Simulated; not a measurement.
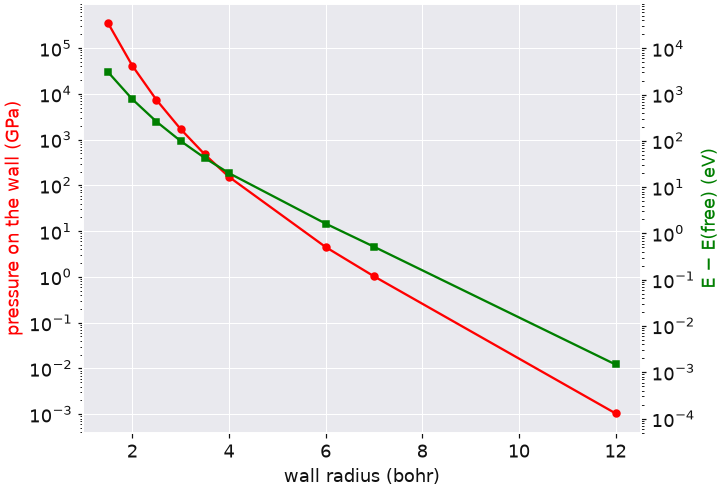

System: a free Mc atom, configuration [Rn] 5f14 6d10 7s2 7p3 (high spin). It is put inside a hard spherical wall of varying radius. Computed with the in-house radial solver: scalar-relativistic Kohn-Sham, LDA (Slater exchange, Perdew-Wang correlation), spin-polarised, spherical densities, point nucleus. The plot shows the pressure on the wall (left axis) and the energy above the free species (right axis).

Read the pressure and the energy cost of confinement.

Answer. The pressure grows from 0.0010 GPa at 12 bohr through 470 GPa at 3.5 bohr to 350000 GPa at 1.5 bohr, and the energy above the free species from 0.00147 eV through 42.5 eV to 3027 eV. The pressure is −dE/dV with V = 4πR³/3.

Cost: 11 timed runs behind this needed 0.37 to 0.42 s of wall time each (median 0.38 s), on one thread (processor not recorded).
